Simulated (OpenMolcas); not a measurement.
**Single-point calculation of CH$_{2}$N (charge +1)**

- system: CH$_{2}$N, charge +1
- method: HF/STO-3G, RHF (OpenMolcas 26.06)

The geometry is that of the parent species in another charge or spin state. The geometry comes from this level: PBE0-D4/def2-TZVP.

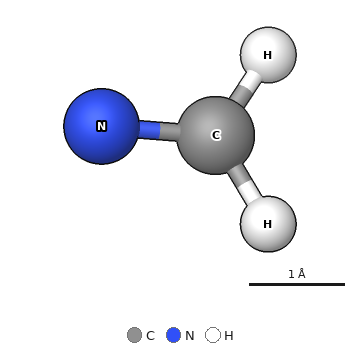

**Figure 1.** The structure (ball-and-stick view, seen at a tilt).

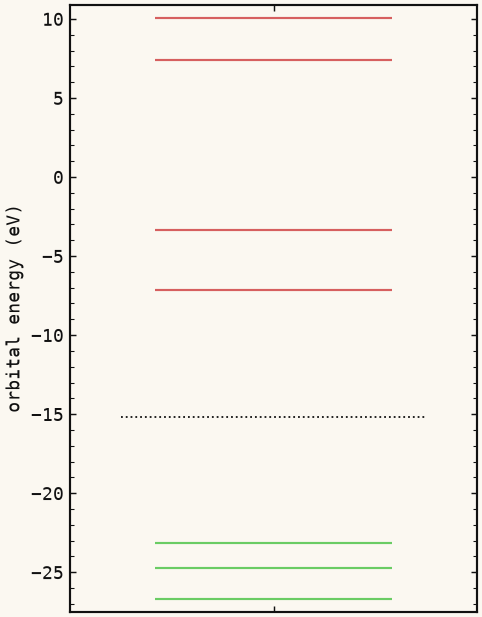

**Figure 2.** Orbital energies near the frontier; the dotted line parts filled from empty levels, and levels within 0.02 eV of each other stand side by side. Highest filled −23.16 eV, lowest empty −7.18 eV, 15.98 eV apart.

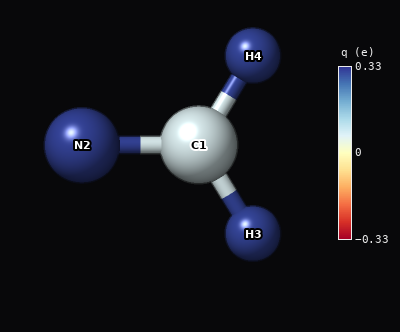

**Figure 3.** Mulliken charges, as the colour of each atom (ball-and-stick view, seen on its broad side; atoms are numbered from 1 in the order of the input). By element: C +0.06, N +0.31 and H +0.31 e.

The input and output of the run follow.

**Input file**
```
>>> EXPORT MOLCAS_PRINT=2

&GATEWAY
 BasLib=$CurrDir
 Coord
 4
 angstrom
 C       -0.013600      -0.011010      -0.014470
 N        0.727340       0.588370       0.773760
 H       -0.870960       0.487800      -0.486820
 H        0.157230      -1.065160      -0.272460
 Basis=STO-3G
 Group=NoSym

&SEWARD

&SCF
 Charge=1
 PrOrbitals=1 1
```

Launched with:
```bash
export MOLCAS_MEM=1860
pymolcas step1.input > step1.log
```

**Output**
```
--- Start Module: gateway ---

                                              &GATEWAY

                       available to each process: 1.9 GB of memory, 1 thread

 Basis Set     1 Label: C.STO-3G
 Basis set is read from library:.
 basistype.tbl is not found

 Basis Set     2 Label: N.STO-3G
 Basis set is read from library:.
 basistype.tbl is not found

 Basis Set     3 Label: H.STO-3G
 Basis set is read from library:.
 basistype.tbl is not found

++    Symmetry information:
      ---------------------

                    Character Table for C1

                             E
                    a        1  x, y, xy, Rz, z, xz, Ry, yz, Rx, I
--

++    Basis set information:
      ----------------------

      Basis set label: C.STO-3G.........

      Electronic valence basis set:
      ------------------
      Associated Effective Charge   6.000000 au
      Associated Actual Charge      6.000000 au
      Nuclear Model: Point charge

      Shell  nPrim  nBasis  Cartesian Spherical Contaminant
         s       6       2        X
         p       3       1        X

      Basis set label: N.STO-3G.........

      Electronic valence basis set:
      ------------------
      Associated Effective Charge   7.000000 au
      Associated Actual Charge      7.000000 au
      Nuclear Model: Point charge

      Shell  nPrim  nBasis  Cartesian Spherical Contaminant
         s       6       2        X
         p       3       1        X

      Basis set label: H.STO-3G.........

      Electronic valence basis set:
      ------------------
      Associated Effective Charge   1.000000 au
      Associated Actual Charge      1.000000 au
      Nuclear Model: Point charge

      Shell  nPrim  nBasis  Cartesian Spherical Contaminant
         s       3       1        X
--

++    Molecular structure info:
      -------------------------

                    ************************************************
                    **** Cartesian Coordinates / bohr, angstrom ****
                    ************************************************

     Center  Label                x              y              z                     x              y              z
        1      C1              -0.025700      -0.020806      -0.027344             -0.013600      -0.011010      -0.014470
        2      N2               1.374473       1.111858       1.462194              0.727340       0.588370       0.773760
        3      H3              -1.645876       0.921808      -0.919956             -0.870960       0.487800      -0.486820
        4      H4               0.297122      -2.012861      -0.514875              0.157230      -1.065160      -0.272460

                    ***************************************
                    *    InterNuclear Distances / bohr    *
                    ***************************************

               1 C1            2 N2            3 H3            4 H4
    1 C1       0.000000
    2 N2       2.337122        0.000000
    3 H3       2.076113        3.851399        0.000000
    4 H4       2.076098        3.851410        3.542826        0.000000

                    *******************************************
                    *    InterNuclear Distances / angstrom    *
                    *******************************************

               1 C1            2 N2            3 H3            4 H4
    1 C1       0.000000
    2 N2       1.236752        0.000000
    3 H3       1.098632        2.038072        0.000000
    4 H4       1.098624        2.038078        1.874783        0.000000

                    **************************************
                    *    Valence Bond Angles / degree    *
                    **************************************
                          Atom centers                 Phi
                      2 N2       1 C1       3 H3       121.43
                      2 N2       1 C1       4 H4       121.44
                      3 H3       1 C1       4 H4       117.13
--

            Nuclear Potential Energy             27.66817022 au

--- Stop Module: gateway /rc=_RC_ALL_IS_WELL_ ---

--- Start Module: seward ---

                                              &SEWARD

                       available to each process: 1.9 GB of memory, 1 thread

               SEWARD will generate:
                  Multipole Moment integrals up to order  2
                  Kinetic Energy integrals
                  Nuclear Attraction integrals (point charge)
                  One-Electron Hamiltonian integrals
                  Velocity integrals
                  Orbital angular momentum around (  0.6274   0.5075   0.6674 )
                  Velocity quadrupole around (  0.6274   0.5075   0.6674 )
                  Two-Electron Repulsion integrals

                   Integrals are discarded if absolute value <: 1.00E-14
                   Integral cutoff threshold is set to       <: 1.00E-16

            Nuclear Potential Energy             27.66817022 au

      Basis set specifications :
      Symmetry species         a
      Basis functions           12

--- Stop Module: seward /rc=_RC_ALL_IS_WELL_ ---

--- Start Module: scf ---

                                                &SCF

                       available to each process: 1.9 GB of memory, 1 thread

++    Input section:
      --------------

      Header of the integral files:

      Cartesian coordinates in angstrom:
      -----------------------------------------------------
      No.  Label        X            Y            Z
      -----------------------------------------------------
       1   C1        -0.01360000  -0.01101000  -0.01447000
       2   N2         0.72734000   0.58837000   0.77376000
       3   H3        -0.87096000   0.48780000  -0.48682000
       4   H4         0.15723000  -1.06516000  -0.27246000
      -----------------------------------------------------
      Nuclear repulsion energy =   27.66817022
--

++    Orbital specifications:
      -----------------------

      Symmetry species               1
                                     a
      Frozen orbitals                0
      Aufbau                         7
      Start temperature = 0.500
      End temperature   = 0.010
      Temperature Factor= 0.460
      Deleted orbitals               0
      Total number of orbitals      12
      Number of basis functions     12
--

      Molecular charge                           1.000

++    Optimization specifications:
      ----------------------------

      SCF Algorithm: Conventional
      Minimized density differences are used
      Number of density matrices in core                 5
      Maximum number of NDDO SCF iterations            400
      Maximum number of HF SCF iterations              400
      Threshold for SCF energy change             1.00E-09
      Threshold for density matrix                1.00E-04
      Threshold for Fock matrix                   1.50E-04
      Threshold for linear dependence             1.00E-09
      Threshold at which DIIS is turned on        1.50E-01
      Maximum depth in the DIIS procedure                5
      Maximum depth in the BFGS Hessian update          30
      Threshold at which QNR/C2DIIS is turned on  7.50E-02
      Threshold for Norm(delta) (QNR/C2DIIS)      1.00E-03
      All orbitals punched on: SCFORB
--

      Input vectors read from INPORB
      Orbital file label: *Guess orbitals

++ Convergence information
                                   SCF        iterations: Energy and convergence statistics

Iter     Tot. SCF        One-elec.       Two-elec.     Energy      Max Dij or  Max Fij      DNorm      TNorm      AccCon     Time
         Energy          Energy          Energy        Change      Delta Norm                                                in Sec.
   1   -88.419456696  -170.875625600    54.787998689   0.00E+00    6.61E-02*   1.61E-01*    6.17E+00   2.75E+01   None         0.
   2   -90.616841464  -173.357642619    55.072630939  -2.20E+00*   3.02E-01*   1.96E-01*    3.52E+00   2.75E+01   EDIIS        0.
   3   -91.391242434  -172.622219757    53.562807108  -7.74E-01*   5.00E-01*   2.12E-01*    1.49E+00   2.72E+01   EDIIS        0.
   4   -91.702009714  -173.723780485    54.353600556  -3.11E-01*   4.57E-01*   2.42E-01*    1.57E+00   2.73E+01   EDIIS        0.
   5   -91.812689287  -173.023477446    53.542617944  -1.11E-01*   2.74E-01*   1.36E-01*    5.14E-01   2.72E+01   EDIIS        0.
   6   -91.888357729  -173.275952977    53.719425033  -7.57E-02*   1.50E-01*   9.62E-02*    2.85E-01   2.72E+01   EDIIS        0.
   7   -91.897552217  -173.154962098    53.589239667  -9.19E-03*   1.05E-01*   4.19E-02*    9.43E-02   2.72E+01   EDIIS        0.

       Fermi aufbau procedure completed!
      nOcc=    7

   8   -91.902179869  -173.204550207    53.634200123  -4.63E-03*   2.47E-02*   1.82E-02*    3.33E-02   2.72E+01   c2DIIS       0.
   9   -91.903672627  -173.185132576    53.613289733  -1.49E-03*   9.19E-03*   4.63E-03*    6.50E-03   2.72E+01   QNRc2DIIS    0.
  10   -91.903870676  -173.183657422    53.611616531  -1.98E-04*   1.22E-02*   2.67E-03*    9.16E-04   2.72E+01   QNRc2DIIS    0.
  11   -91.903965205  -173.180931073    53.608795652  -9.45E-05*   4.89E-04    4.32E-04*    2.16E-04   2.72E+01   QNRc2DIIS    0.
  12   -91.903966038  -173.181299423    53.609163170  -8.33E-07*   4.06E-04    1.44E-04     6.72E-05   2.72E+01   QNRc2DIIS    0.
  13   -91.903966225  -173.181559320    53.609422879  -1.88E-07*   6.34E-05    1.33E-05     5.10E-05   2.72E+01   QNRc2DIIS    0.
  14   -91.903966227  -173.181549032    53.609412590  -1.70E-09*   1.43E-05    3.51E-06     3.09E-05   2.72E+01   QNRc2DIIS    0.
  15   -91.903966227  -173.181553344    53.609416902  -1.45E-10    1.18E-07    5.23E-08     3.82E-04   2.72E+01   QNRc2DIIS    0.

       Convergence after  15 Iterations
--

 *****************************************************************************************************************************
 *                                             SCF/KS-DFT Program, Final results                                             *
 *                                                       Final Results                                                       *
 *****************************************************************************************************************************

::    Total SCF energy                                -91.9039662271
      One-electron energy                            -173.1815533441
      Two-electron energy                              53.6094169018
      Nuclear repulsion energy                         27.6681702152
      Kinetic energy (interpolated)                    90.2330076789
      Virial theorem                                    1.0185182628
      Total spin, S(S+1)                                0.0000000000
      Total spin, S                                     0.0000000000
      Max non-diagonal density matrix element           0.0000001507
      Max non-diagonal Fock matrix element              0.0000000330

      All orbitals with orbital energies smaller than  E(LUMO)+0.5 are printed

++    Molecular orbitals:
      -------------------

      Title: SCF orbitals

      Molecular orbitals for symmetry species 1: a

          Orbital            1         2         3         4         5         6         7         8         9
          Energy          -15.9577  -11.5474   -1.6025   -1.1332   -0.9808   -0.9084   -0.8512   -0.2638   -0.1227
          Occ. No.          2.0000    2.0000    2.0000    2.0000    2.0000    2.0000    2.0000    0.0000    0.0000

--

++    Molecular charges:
      ------------------

      Mulliken charges per centre and basis function type
      ---------------------------------------------------

                C1      N2      H3      H4
      1s       3.1716  3.8325  0.6883  0.6883
      2px      0.9110  0.9903  0.0000  0.0000
      2pz      0.7778  1.3242  0.0000  0.0000
      2py      1.0753  0.5407  0.0000  0.0000
      Total    5.9357  6.6876  0.6883  0.6883

      N-E      0.0643  0.3124  0.3117  0.3117

      Total electronic charge=   14.000000

      Total            charge=    1.000000
--

++    Molecular properties:
      ---------------------

      Charge (e):
                      =    1.0000
      Dipole Moment (debye):
      Origin of the operator (angstrom)=    0.3320    0.2686    0.3532
                   X= -1.7188E+00               Y= -1.3904E+00               Z= -1.8285E+00           Total=  2.8690E+00
      Center of Charge (angstrom)
                     X=   -0.02583694               Y=   -0.02090109               Z=   -0.02748552
      Quadrupole Moment (debye*angstrom):
      Origin of the operator (angstrom)=    0.3320    0.2686    0.3532
                  XX= -8.3441E+00              XY= -7.5418E-01              XZ=  1.4060E+00              YY= -7.3272E+00
                  YZ=  6.0908E-01              ZZ= -9.2432E+00
      In traceless form (debye*angstrom)
                  XX= -5.8882E-02              XY= -1.1313E+00              XZ=  2.1090E+00              YY=  1.4665E+00
                  YZ=  9.1362E-01              ZZ= -1.4076E+00
--

--- Stop Module: scf /rc=_RC_ALL_IS_WELL_ ---

.##################.
.# Happy landing! #.
.##################.

    Timing: Wall=1.15 User=0.90 System=0.24
```

**Summary**

```csv
quantity,value
outcome,converged
total energy,−91.903966 hartree
basis functions,12
HOMO,−23.16 eV
LUMO,−7.18 eV
hardware,"1 thread of Arm Neoverse V2, 24 GiB of memory available, shared host"
wall time,1.3 s
peak memory,0.37 GiB
```
